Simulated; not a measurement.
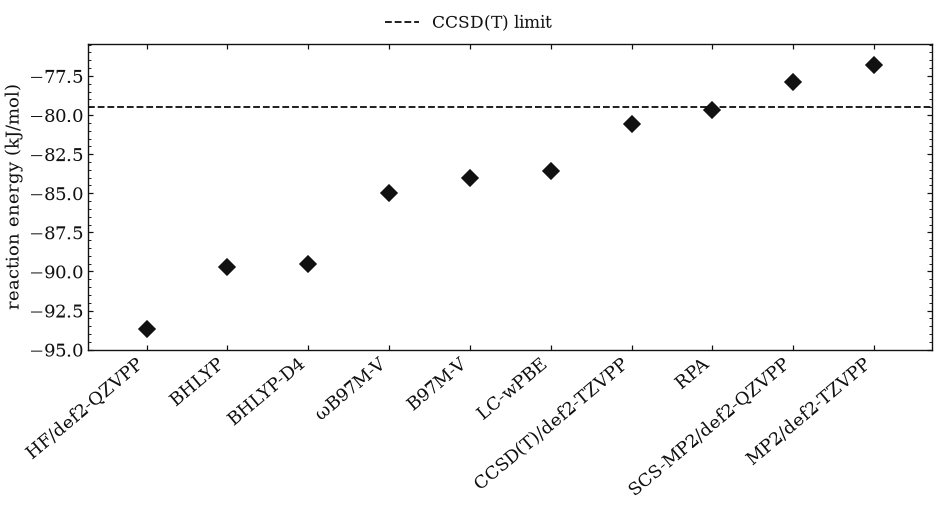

Electronic reaction energy of GaH₂O₂Cl ([OH][Ga]([OH])[Cl]) + CH₅B₂Cl (BB(C)Cl) → GaHOCl₂ ([OH][Ga]([Cl])[Cl]) + CH₆B₂O (BB(C)O) (SMILES in brackets) at several levels (functionals in def2-TZVPP unless a basis is named), isolated molecules at PBE0-D4 triple-zeta geometries, minima by their frequencies, no zero-point or thermal terms. The line is frozen-core CCSD(T) at the basis limit (MP2 extrapolated from triple and quadruple zeta, plus CCSD(T) less MP2 in a smaller set). RPA holds a correlation term that converges slowly with the basis, so part of the distance to the limit is basis error. No dispersion term is added to BHLYP and LC-wPBE. The distance of CCSD(T)/def2-TZVPP, SCS-MP2/def2-QZVPP and MP2/def2-TZVPP to the limit includes basis error.

Which level comes closest to the line (CCSD(T) limit), and which misses most?

Closest RPA (−79.7 kJ/mol), against −79.5 kJ/mol; farthest HF/def2-QZVPP (−93.7 kJ/mol).

Give the values.

| level | kJ/mol | less CCSD(T) limit |
| --- | --- | --- |
| HF/def2-QZVPP | −93.7 | −14.2 |
| BHLYP | −89.7 | −10.2 |
| BHLYP-D4 | −89.5 | −10.0 |
| ωB97M-V | −85.0 | −5.5 |
| B97M-V | −84.0 | −4.6 |
| LC-wPBE | −83.6 | −4.1 |
| CCSD(T)/def2-TZVPP | −80.5 | −1.1 |
| RPA | −79.7 | −0.2 |
| SCS-MP2/def2-QZVPP | −77.9 | 1.6 |
| MP2/def2-TZVPP | −76.8 | 2.7 |
| CCSD(T) limit | −79.5 | 0.0 |

Note: no scalar relativity up to krypton; outer-core shells are correlated without core-valence functions, which makes the correlated values less sure.
